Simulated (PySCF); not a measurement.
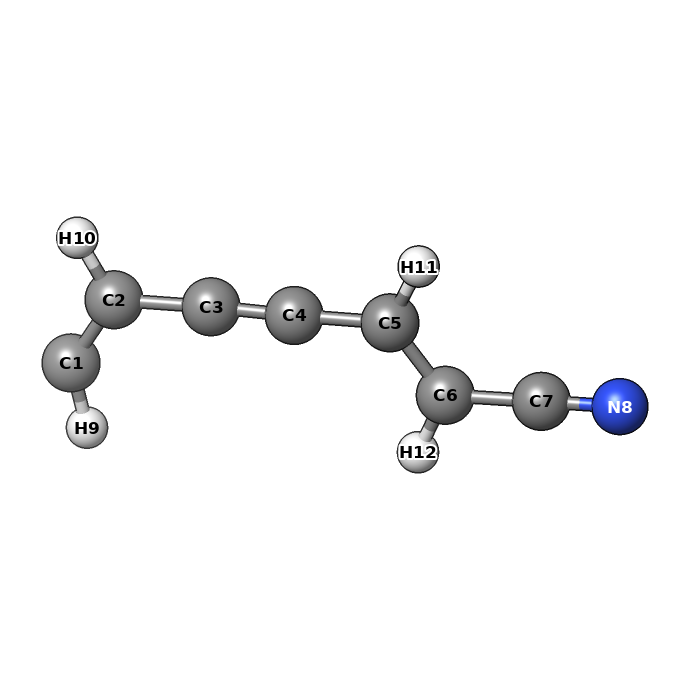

The species is neutral and a spin doublet. The geometry was computed by an optimisation with GFN2-xTB. No frequency run is at hand to confirm it as a minimum. Method: UKS B3LYP, pcH-1 on C H N, non-relativistic (PySCF 2.14.0).

Give the isotropic hyperfine couplings (Fermi-contact term alone) of C1, C2, C3, C4, C5, C6, C7, N8, H9, H10, H11, H12.

```json
{"atom": "C1", "isotope": "13C", "a_iso (MHz)": "333.1"}
{"atom": "C2", "isotope": "13C", "a_iso (MHz)": "1.2"}
{"atom": "C3", "isotope": "13C", "a_iso (MHz)": "120.4"}
{"atom": "C4", "isotope": "13C", "a_iso (MHz)": "5.6"}
{"atom": "C5", "isotope": "13C", "a_iso (MHz)": "4.2"}
{"atom": "C6", "isotope": "13C", "a_iso (MHz)": "−2.5"}
{"atom": "C7", "isotope": "13C", "a_iso (MHz)": "2.9"}
{"atom": "N8", "isotope": "14N", "a_iso (MHz)": "−0.4"}
{"atom": "H9", "isotope": "1H", "a_iso (MHz)": "37.4"}
{"atom": "H10", "isotope": "1H", "a_iso (MHz)": "106.6"}
{"atom": "H11", "isotope": "1H", "a_iso (MHz)": "−0.5"}
{"atom": "H12", "isotope": "1H", "a_iso (MHz)": "2.5"}
```

Run time: the PySCF run behind this (12 atoms in its input) took 48 s of wall time on one thread of Arm Neoverse V2, with a peak memory of 0.89 GiB. The host was shared, so the time is rough.
